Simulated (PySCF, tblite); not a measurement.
# C8H8O4S: Lewis adducts, part 2 of 3

tblite 0.8.0 and PySCF 2.14.0. Atoms count from 0. Earlier steps stand in the parts before.

### Step 7. Infrared spectrum with GFN2-xTB

Job settings and geometry (Å):

```
{"job": {"kind": "ir", "xc": "GFN2-xTB", "basis": "xTB"}, "charge": -1, "multiplicity": 1}
C      2.621640    -1.107506     0.576539
S      2.290237     0.006215    -0.834065
O      3.213953     1.117181    -0.726311
O      2.389559    -0.786433    -2.037384
C      0.621214     0.550093    -0.534128
C      0.399747     1.858496    -0.144994
C     -0.888335     2.239532     0.194744
C     -1.908765     1.303369     0.177112
C     -1.676540    -0.009446    -0.212841
C     -2.861518    -1.022735    -0.188297
O     -3.968517    -0.569359     0.246191
O     -2.320808    -2.164415     0.621690
C     -0.395533    -0.381077    -0.593160
H      3.594995    -1.558285     0.430566
H      1.843969    -1.859382     0.593958
H      2.603043    -0.506705     1.476056
H      1.233924     2.543454    -0.117403
H     -1.085168     3.261813     0.490452
H     -2.921342     1.542436     0.472749
H     -2.923698    -2.182951     1.372861
H     -0.191454    -1.389962    -0.918264
H     -2.869144    -1.464246    -1.240572
```

The program printed:

```text
mode    cm-1     km/mol
  1      21.0      3.13
  2      33.5      7.00
  3      68.2      6.71
  4      94.9      3.05
  5     114.7      1.91
  6     123.2      4.32
  7     175.6      0.83
  8     225.0    105.42
  9     234.6      1.67
 10     261.4      6.89
 11     278.2      3.66
 12     298.0      6.94
 13     330.4      9.37
 14     374.3     10.04
 15     413.9     23.17
 16     446.9     31.79
 17     492.3     64.10
 18     505.4     70.06
 19     513.4     30.59
 20     619.0      4.87
 21     646.7     15.87
 22     682.1     96.34
 23     725.4     65.30
 24     755.5    296.58
 25     778.8     62.82
 26     819.5     16.30
 27     846.2    157.17
 28     849.8      9.07
 29     882.5      1.70
 30     902.4      2.96
 31     927.8      4.01
 32     974.9     19.55
 33    1080.9     49.11
 34    1090.7     16.98
 35    1096.6    315.39
 36    1111.8     43.77
 37    1148.6     60.98
 38    1158.0     11.45
 39    1216.4    326.99
 40    1223.9    210.63
 41    1232.5     28.98
 42    1258.3     30.71
 43    1305.4     15.73
 44    1343.5      1.43
 45    1379.8    424.52
 46    1411.9      4.85
 47    1432.3      3.33
 48    1434.7      3.96
 49    1437.3      9.41
 50    1555.4     21.90
 51    1584.6     21.69
 52    2334.1    444.73
 53    3045.5     69.41
 54    3064.3      0.97
 55    3070.2     10.34
 56    3083.5     11.41
 57    3086.9     25.84
 58    3088.9      5.91
 59    3090.3     14.75
 60    3565.3      7.75
ZPE 402.822  H(298)-E 441.563  G(298)-E 298.348 kJ/mol  S 480.35 J/(mol K)
```

The strongest bands and the atoms that carry them (share of the mass-weighted mode):

| cm⁻¹ | km/mol | atoms |
| --- | --- | --- |
| 225 | 105.4 | H19 85 % |
| 756 | 296.6 | C9 43 %, O11 18 % |
| 846 | 157.2 | H13 42 %, C0 16 %, H14 10 % |
| 1097 | 315.4 | O2 20 %, O3 16 %, S1 14 %, H20 13 % |
| 1216 | 327.0 | S1 38 %, O3 27 %, O2 20 % |
| 1224 | 210.6 | H21 45 %, H20 12 % |
| 1380 | 424.5 | C9 53 %, O10 26 % |
| 2334 | 444.7 | H21 95 % |

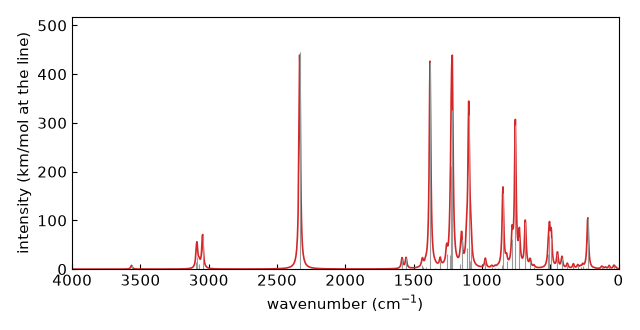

The infrared spectrum from these modes, unscaled. Lines are broadened to a width of 14 cm⁻¹ (Lorentzian).

### Step 8. Geometry optimisation at PBE0-D3(BJ)/ma-def2-SVP

This step treats C₈H₉O₄S−, `CS(=O)(=O)c1cccc([C@H]([O-])O)c1`.

The job, as its differences from that of step 7:

```diff
@@ -1,2 +1,2 @@
-{"job": {"kind": "ir", "xc": "GFN2-xTB", "basis": "xTB"}, "charge": -1, "multiplicity": 1}
+{"job": {"xc": "PBE0", "basis": "ma-def2-SVP", "d3": "d3bj", "grid": 1, "kind": "geom"}, "charge": -1, "multiplicity": 1}
 C      2.621640    -1.107506     0.576539
```

The program printed:

```text
step   0  E = -1007.98858122  max force = 0.027437
step   1  E = -1007.99373440  max force = 0.004104
step   2  E = -1007.99331523  max force = 0.007638
step   3  E = -1007.99409017  max force = 0.002172
step   4  E = -1007.99382359  max force = 0.003857
step   5  E = -1007.99411066  max force = 0.001292
step   6  E = -1007.99416227  max force = 0.000344
step   7  E = -1007.99417903  max force = 0.000243
step   8  E = -1007.99418818  max force = 0.000135
optimisation converged
```

It took 9.8 min on 1 thread of Arm Neoverse V1, shared host; peak memory 1.7 GiB.

The steps of the relaxation: (the energy doesn't fall at every step)

| step | energy from step 0 (eV) | largest force component (eV/Å) |
| --- | --- | --- |
| 0 | 0.0000 | 1.4109 |
| 1 | -0.1402 | 0.2110 |
| 2 | -0.1288 | 0.3928 |
| 3 | -0.1499 | 0.1117 |
| 4 | -0.1427 | 0.1983 |
| 5 | -0.1505 | 0.0664 |
| 6 | -0.1519 | 0.0177 |
| 7 | -0.1523 | 0.0125 |
| 8 | -0.1526 | 0.0069 |

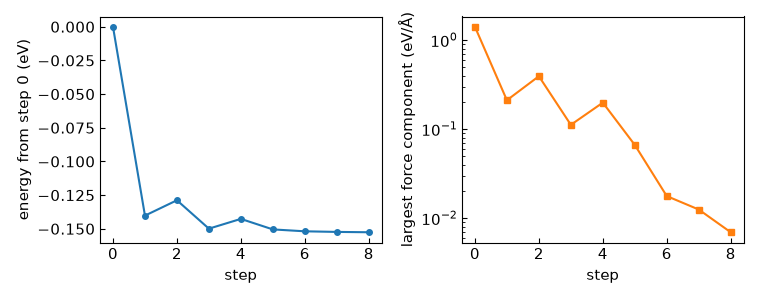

Energy and largest force along the relaxation.

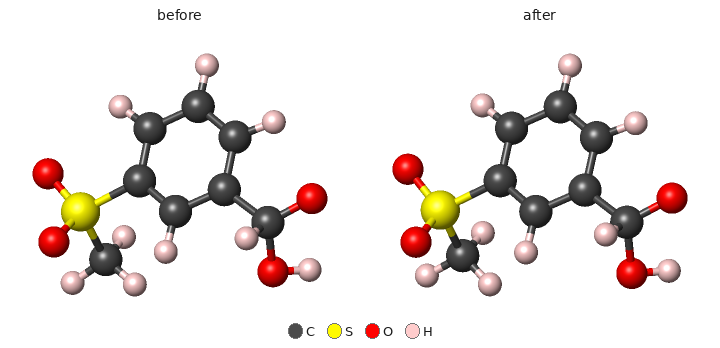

The geometry before (left) and after (right).

Distances of close pairs at the start and the end, largest changes first:

| bond | before (Å) | after (Å) | change (Å) |
| --- | --- | --- | --- |
| C0–S1 | 1.828 | 1.790 | -0.038 |
| S1–O3 | 1.444 | 1.471 | +0.027 |
| S1–O2 | 1.449 | 1.474 | +0.025 |
| C9–O10 | 1.273 | 1.296 | +0.023 |
| C9–O11 | 1.501 | 1.483 | -0.017 |
| C4–C12 | 1.380 | 1.396 | +0.016 |
| C0–H13 | 1.083 | 1.098 | +0.016 |
| C0–H14 | 1.082 | 1.097 | +0.015 |

The next job starts from the end point, and lists it.

| at the end point | value |
| --- | --- |
| point group (found at 0.08 Å tolerance) | C1 |
| rotational constants (GHz, main isotopes) | 1.408, 0.416, 0.352 |

### Step 9. Single point (C8H9O4S−): wB97X-D3(BJ)/ma-def2-SVP

Geometry: PBE0-D3(BJ)/ma-def2-SVP.

Job settings and geometry (Å):

```
{"job": {"kind": "sp", "xc": "wB97X", "basis": "ma-def2-SVP", "d3": "d3bj", "grid": 2}, "charge": -1, "multiplicity": 1}
C      2.697927    -1.021085     0.569270
S      2.298316     0.027846    -0.824488
O      3.185512     1.202587    -0.753710
O      2.336528    -0.824846    -2.022382
C      0.635479     0.534202    -0.483091
C      0.403065     1.847387    -0.066661
C     -0.901360     2.205996     0.270437
C     -1.929449     1.262695     0.210192
C     -1.687365    -0.048218    -0.203508
C     -2.870697    -1.045784    -0.248902
O     -3.977380    -0.583779     0.242470
O     -2.382022    -2.248071     0.469655
C     -0.390213    -0.409055    -0.568776
H      3.723562    -1.377438     0.403307
H      1.988734    -1.858123     0.592913
H      2.630148    -0.423162     1.486435
H      1.233253     2.554872    -0.020364
H     -1.111819     3.231778     0.588021
H     -2.966539     1.483113     0.485248
H     -3.015576    -2.252270     1.198749
H     -0.190411    -1.429995    -0.906389
H     -2.915978    -1.402559    -1.324540
```

The program printed:

```text
coarse grid: 20240 points
cycle   1  E = -1008.3742869322  dE =  3.237e+00  |g| = 1.498e+00  |ddm| = 1.256e+01
cycle   2  E = -1008.0146447318  dE =  3.596e-01  |g| = 2.086e+00  |ddm| = 2.805e+01
cycle   3  E = -1008.8408003646  dE = -8.262e-01  |g| = 1.903e-01  |ddm| = 2.261e+01
cycle   4  E = -1008.8469533890  dE = -6.153e-03  |g| = 1.084e-01  |ddm| = 1.345e+00
cycle   5  E = -1008.8494123103  dE = -2.459e-03  |g| = 1.992e-02  |ddm| = 5.538e-01
cycle   6  E = -1008.8495255213  dE = -1.132e-04  |g| = 7.333e-03  |ddm| = 1.528e-01
cycle   7  E = -1008.8495474870  dE = -2.197e-05  |g| = 2.636e-03  |ddm| = 6.737e-02
cycle   8  E = -1008.8495516092  dE = -4.122e-06  |g| = 1.089e-03  |ddm| = 2.150e-02
final grid: 194592 points
cycle   9  E = -1009.0023185864  dE = -4.215e-05  |g| = 9.112e-03  |ddm| = 2.033e-01
cycle  10  E = -1009.0023159438  dE =  2.643e-06  |g| = 1.031e-02  |ddm| = 7.778e-02
cycle  11  E = -1009.0023352545  dE = -1.931e-05  |g| = 7.231e-04  |ddm| = 3.964e-02
cycle  12  E = -1009.0023353874  dE = -1.330e-07  |g| = 3.575e-04  |ddm| = 4.651e-03
cycle  13  E = -1009.0023354352  dE = -4.780e-08  |g| = 1.335e-04  |ddm| = 2.300e-03
cycle  14  E = -1009.0023354429  dE = -7.637e-09  |g| = 3.843e-05  |ddm| = 7.238e-04
converged SCF energy = -1009.0023354429
```

Run time: 56 s. Hardware: 1 thread of Arm Neoverse V1, shared host; peak memory 1.5 GiB.

### Step 10. Single point (C₈H₉O₄S−): wB97X-D3(BJ)/ma-def2-SVP in dichloromethane

Geometry: PBE0-D3(BJ)/ma-def2-SVP.

The job, as its differences from that of step 9:

```diff
@@ -1,2 +1,2 @@
-{"job": {"kind": "sp", "xc": "wB97X", "basis": "ma-def2-SVP", "d3": "d3bj", "grid": 2}, "charge": -1, "multiplicity": 1}
+{"job": {"kind": "sp", "xc": "wB97X", "basis": "ma-def2-SVP", "d3": "d3bj", "grid": 2, "solvent": "dichloromethane"}, "charge": -1, "multiplicity": 1}
 C      2.697927    -1.021085     0.569270
```

The program printed:

```text
final grid: 194592 points
cycle   1  E = -1009.0905853940  dE = -4.020e-03  |g| = 4.691e-02  |ddm| = 3.905e+00
cycle   2  E = -1009.0908933057  dE = -3.079e-04  |g| = 4.570e-02  |ddm| = 7.297e-01
cycle   3  E = -1009.0913382162  dE = -4.449e-04  |g| = 7.904e-03  |ddm| = 1.640e-01
cycle   4  E = -1009.0913707110  dE = -3.249e-05  |g| = 4.388e-03  |ddm| = 1.393e-01
cycle   5  E = -1009.0913771004  dE = -6.389e-06  |g| = 6.900e-04  |ddm| = 3.936e-02
cycle   6  E = -1009.0913773973  dE = -2.969e-07  |g| = 3.490e-04  |ddm| = 1.191e-02
cycle   7  E = -1009.0913774468  dE = -4.944e-08  |g| = 1.391e-04  |ddm| = 5.052e-03
cycle   8  E = -1009.0913774552  dE = -8.421e-09  |g| = 5.747e-05  |ddm| = 1.953e-03
converged SCF energy = -1009.0913774552
```

Run time: 49 s. Hardware: 1 thread of Arm Neoverse V1, shared host; peak memory 1.7 GiB.

### Step 11. Single point (C₈H₈O₄S): wB97X-D3(BJ)/ma-def2-SVP in dichloromethane

Geometry: PBE0-D3(BJ)/ma-def2-SVP.

Job settings and geometry (Å):

```
{"job": {"kind": "sp", "xc": "wB97X", "basis": "ma-def2-SVP", "d3": "d3bj", "grid": 2, "solvent": "dichloromethane"}, "charge": 0, "multiplicity": 1}
C      2.929190    -0.753715     0.717189
S      2.247239    -0.210305    -0.839231
O      3.031026     0.942616    -1.292522
O      2.081684    -1.393357    -1.687162
C      0.617717     0.378049    -0.403835
C      0.429061     1.736093    -0.152711
C     -0.842881     2.188924     0.196753
C     -1.900213     1.289101     0.290916
C     -1.699186    -0.070645     0.025872
C     -2.868064    -0.985344     0.129375
O     -3.976062    -0.634762     0.450070
O     -2.567087    -2.255066    -0.168422
C     -0.430734    -0.534139    -0.331451
H      3.936601    -1.126397     0.485130
H      2.303483    -1.560270     1.119392
H      2.981394     0.099064     1.405401
H      1.273341     2.422218    -0.252136
H     -1.008644     3.250814     0.389566
H     -2.904052     1.621518     0.563880
H     -3.382144    -2.771577    -0.086104
H     -0.266906    -1.586805    -0.569227
```

The program printed:

```text
final grid: 189224 points
cycle   1  E = -1008.4014549968  dE = -2.191e-03  |g| = 4.171e-02  |ddm| = 1.572e+00
cycle   2  E = -1008.4015238326  dE = -6.884e-05  |g| = 4.510e-02  |ddm| = 2.743e-01
cycle   3  E = -1008.4019034493  dE = -3.796e-04  |g| = 5.604e-03  |ddm| = 1.036e-01
cycle   4  E = -1008.4019185790  dE = -1.513e-05  |g| = 2.434e-03  |ddm| = 6.281e-02
cycle   5  E = -1008.4019205077  dE = -1.929e-06  |g| = 8.569e-04  |ddm| = 1.274e-02
cycle   6  E = -1008.4019207278  dE = -2.202e-07  |g| = 2.462e-04  |ddm| = 4.614e-03
cycle   7  E = -1008.4019207560  dE = -2.815e-08  |g| = 1.402e-04  |ddm| = 1.993e-03
cycle   8  E = -1008.4019207649  dE = -8.877e-09  |g| = 3.416e-05  |ddm| = 1.195e-03
converged SCF energy = -1008.4019207649
```

Run time: 45 s. Hardware: 1 thread of Arm Neoverse V1, shared host; peak memory 1.7 GiB.

### Step 12. Geometry optimisation with GFN2-xTB

This step treats C8H9O5S−, `CS(=O)(=O)c1cccc(C([O-])(O)O)c1`.

Job settings and geometry (Å):

```
{"job": {"kind": "relax", "xc": "GFN2-xTB", "basis": "xTB"}, "charge": -1, "multiplicity": 1}
C      2.945400    -0.759800     0.711900
S      2.236500    -0.201700    -0.862200
O      3.048500     0.935000    -1.289300
O      2.079200    -1.378700    -1.707800
C      0.614500     0.374200    -0.392500
C      0.418100     1.734400    -0.161500
C     -0.842500     2.194800     0.185700
C     -1.888800     1.298100     0.295900
C     -1.690200    -0.077500     0.024600
C     -2.877400    -0.988000     0.134700
O     -3.983000    -0.638700     0.443200
O     -2.575500    -2.261800    -0.168500
C     -0.441900    -0.531800    -0.314900
H      3.944000    -1.128300     0.476300
H      2.296000    -1.543300     1.119900
H      2.975000     0.101000     1.426400
H      1.274500     2.428400    -0.249100
H     -1.012200     3.239400     0.386100
H     -2.906100     1.627400     0.572300
H     -3.372800    -2.768700    -0.077300
H     -0.274400    -1.574300    -0.564100
O     -3.260800    -0.556000    -1.212300
H     -3.504200    -0.265000    -2.076300
```

The program printed:

```text
step      E/eV     max force
  0   -1233.55229   11.192
  1   -1235.09486    7.244
  2   -1236.01917    3.358
  3   -1236.43395    2.070
  4   -1236.61529    2.055
  5   -1236.82682    1.856
  6   -1236.95548    1.575
  7   -1237.22150    1.491
  8   -1237.32599    1.359
  9   -1237.41080    1.524
 10   -1237.51358    1.627
 11   -1237.60585    1.093
 12   -1237.68123    0.876
 13   -1237.70484    0.377
 14   -1237.71656    0.504
 15   -1237.72422    0.314
 16   -1237.73254    0.264
 17   -1237.73790    0.282
 18   -1237.74185    0.230
 19   -1237.74482    0.153
 20   -1237.74770    0.188
 21   -1237.75018    0.171
 22   -1237.75254    0.167
 23   -1237.75494    0.167
 24   -1237.75753    0.144
 25   -1237.76015    0.104
 26   -1237.76278    0.128
 27   -1237.76578    0.145
 28   -1237.76958    0.196
 29   -1237.77402    0.189
 30   -1237.77872    0.141
 31   -1237.78350    0.177
 32   -1237.78831    0.166
 33   -1237.79288    0.198
 34   -1237.79701    0.175
 35   -1237.80058    0.138
 36   -1237.80387    0.132
 37   -1237.80729    0.178
 38   -1237.81136    0.202
 39   -1237.81590    0.244
 40   -1237.82055    0.154
 41   -1237.82382    0.300
 42   -1237.82701    0.135
 43   -1237.82923    0.107
 44   -1237.83154    0.099
 45   -1237.83245    0.076
 46   -1237.83387    0.072
 47   -1237.83484    0.071
 48   -1237.83578    0.068
 49   -1237.83657    0.116
 50   -1237.83733    0.073
 51   -1237.83864    0.073
 52   -1237.83944    0.067
 53   -1237.84025    0.056
 54   -1237.84082    0.067
 55   -1237.84152    0.069
 56   -1237.84235    0.060
 57   -1237.84321    0.050
 58   -1237.84391    0.052
 59   -1237.84436    0.105
 60   -1237.84501    0.062
 61   -1237.84570    0.051
 62   -1237.84675    0.062
 63   -1237.84755    0.062
 64   -1237.84838    0.064
 65   -1237.84887    0.033
 66   -1237.84909    0.035
 67   -1237.84925    0.051
 68   -1237.84943    0.038
 69   -1237.84959    0.026
 70   -1237.84970    0.026
 71   -1237.84985    0.028
 72   -1237.85005    0.039
 73   -1237.85022    0.041
 74   -1237.85037    0.038
 75   -1237.85057    0.034
 76   -1237.85084    0.049
 77   -1237.85116    0.051
 78   -1237.85146    0.039
 79   -1237.85175    0.044
 80   -1237.85212    0.047
 81   -1237.85263    0.059
 82   -1237.85322    0.066
 83   -1237.85371    0.050
 84   -1237.85408    0.100
 85   -1237.85440    0.047
 86   -1237.85483    0.053
 87   -1237.85528    0.045
 88   -1237.85566    0.055
 89   -1237.85616    0.061
 90   -1237.85678    0.082
 91   -1237.85747    0.081
 92   -1237.85799    0.046
 93   -1237.85839    0.051
 94   -1237.85880    0.054
 95   -1237.85942    0.077
 96   -1237.86010    0.058
 97   -1237.86057    0.053
 98   -1237.86090    0.072
 99   -1237.86125    0.047
100   -1237.86166    0.042
101   -1237.86200    0.044
102   -1237.86241    0.049
103   -1237.86295    0.073
104   -1237.86370    0.091
105   -1237.86457    0.073
106   -1237.86561    0.067
107   -1237.86658    0.069
108   -1237.86785    0.104
109   -1237.86890    0.078
110   -1237.86981    0.079
111   -1237.87038    0.084
112   -1237.87095    0.065
113   -1237.87166    0.074
114   -1237.87234    0.043
115   -1237.87275    0.049
116   -1237.87299    0.052
117   -1237.87314    0.057
118   -1237.87348    0.041
119   -1237.87381    0.043
120   -1237.87410    0.048
121   -1237.87441    0.058
122   -1237.87474    0.044
123   -1237.87509    0.046
124   -1237.87540    0.036
125   -1237.87564    0.035
126   -1237.87588    0.037
127   -1237.87612    0.063
128   -1237.87634    0.056
129   -1237.87664    0.039
130   -1237.87704    0.046
131   -1237.87741    0.052
132   -1237.87790    0.064
133   -1237.87836    0.080
134   -1237.87880    0.071
135   -1237.87924    0.043
136   -1237.87961    0.034
137   -1237.87988    0.032
138   -1237.88008    0.031
139   -1237.88027    0.025
140   -1237.88048    0.026
141   -1237.88071    0.028
142   -1237.88089    0.034
143   -1237.88102    0.026
144   -1237.88115    0.026
145   -1237.88129    0.022
146   -1237.88146    0.025
147   -1237.88161    0.041
148   -1237.88177    0.035
149   -1237.88193    0.028
150   -1237.88209    0.031
151   -1237.88224    0.031
152   -1237.88236    0.023
153   -1237.88245    0.019
154   -1237.88252    0.017
155   -1237.88257    0.013
156   -1237.88260    0.012
157   -1237.88263    0.012
158   -1237.88265    0.011
159   -1237.88267    0.011
160   -1237.88270    0.014
161   -1237.88272    0.017
162   -1237.88275    0.014
163   -1237.88277    0.012
164   -1237.88279    0.011
165   -1237.88281    0.014
166   -1237.88284    0.017
167   -1237.88287    0.014
168   -1237.88293    0.018
169   -1237.88298    0.020
170   -1237.88304    0.020
171   -1237.88308    0.013
172   -1237.88312    0.011
173   -1237.88315    0.011
174   -1237.88319    0.015
175   -1237.88322    0.013
176   -1237.88325    0.012
177   -1237.88328    0.014
178   -1237.88332    0.019
179   -1237.88335    0.020
180   -1237.88340    0.015
181   -1237.88345    0.015
182   -1237.88351    0.020
183   -1237.88357    0.025
184   -1237.88364    0.027
185   -1237.88372    0.025
186   -1237.88385    0.024
187   -1237.88400    0.032
188   -1237.88417    0.030
189   -1237.88432    0.040
190   -1237.88446    0.035
191   -1237.88458    0.028
192   -1237.88471    0.019
193   -1237.88485    0.024
194   -1237.88499    0.033
195   -1237.88516    0.035
196   -1237.88530    0.033
197   -1237.88543    0.027
198   -1237.88552    0.043
199   -1237.88560    0.029
200   -1237.88571    0.028
201   -1237.88583    0.035
202   -1237.88589    0.027
203   -1237.88597    0.019
204   -1237.88602    0.017
205   -1237.88607    0.017
206   -1237.88612    0.019
207   -1237.88617    0.014
208   -1237.88621    0.022
209   -1237.88625    0.015
210   -1237.88629    0.013
211   -1237.88632    0.009
```

The steps of the relaxation: (not every step is listed)

| step | energy from step 0 (eV) | largest force (eV/Å) |
| --- | --- | --- |
| 0 | 0.0000 | 11.1922 |
| 1 | -1.5426 | 7.2439 |
| 2 | -2.4669 | 3.3584 |
| 3 | -2.8817 | 2.0696 |
| 4 | -3.0630 | 2.0552 |
| 5 | -3.2745 | 1.8556 |
| 6 | -3.4032 | 1.5753 |
| 7 | -3.6692 | 1.4908 |
| 8 | -3.7737 | 1.3586 |
| 27 | -4.2135 | 0.1449 |
| 46 | -4.2816 | 0.0721 |
| 65 | -4.2966 | 0.0333 |
| 84 | -4.3018 | 0.1002 |
| 103 | -4.3107 | 0.0733 |
| 122 | -4.3224 | 0.0442 |
| 141 | -4.3284 | 0.0279 |
| 160 | -4.3304 | 0.0139 |
| 179 | -4.3311 | 0.0196 |
| 198 | -4.3332 | 0.0427 |
| 206 | -4.3338 | 0.0194 |
| 207 | -4.3339 | 0.0145 |
| 208 | -4.3339 | 0.0221 |
| 209 | -4.3340 | 0.0154 |
| 210 | -4.3340 | 0.0129 |
| 211 | -4.3340 | 0.0088 |

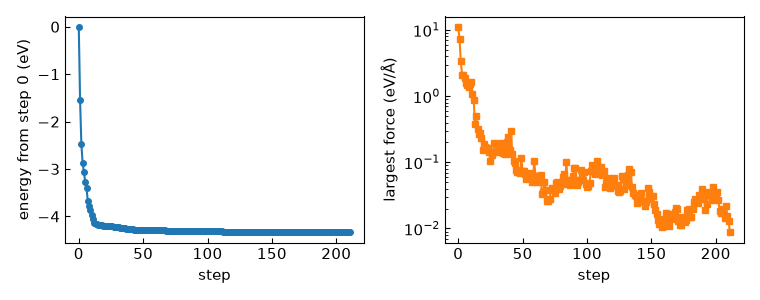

Energy and force, step by step.

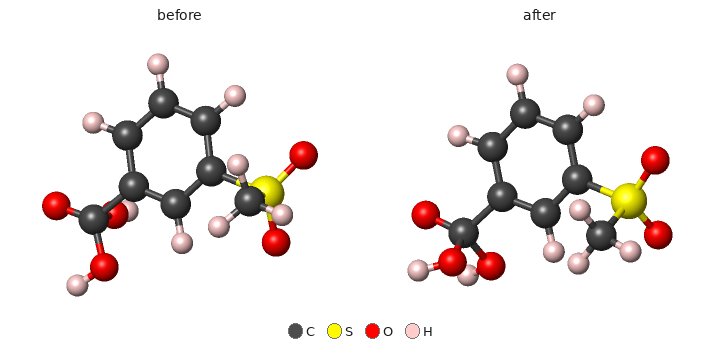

The geometry before (left) and after (right).

Close pairs (by a distance rule), those that changed most:

| bond | before (Å) | after (Å) | change (Å) |
| --- | --- | --- | --- |
| C9–O11 | 1.344 | 1.481 | +0.137 |
| C9–O10 | 1.200 | 1.265 | +0.065 |
| C8–C9 | 1.500 | 1.546 | +0.046 |
| C0–H15 | 1.119 | 1.082 | -0.037 |
| C7–C8 | 1.416 | 1.386 | -0.030 |
| C5–H16 | 1.106 | 1.080 | -0.026 |
| C7–H18 | 1.104 | 1.081 | -0.024 |
| O21–H22 | 0.944 | 0.964 | +0.020 |

The final coordinates are the input of the step that follows.

(Continued in part 3 of 3.)
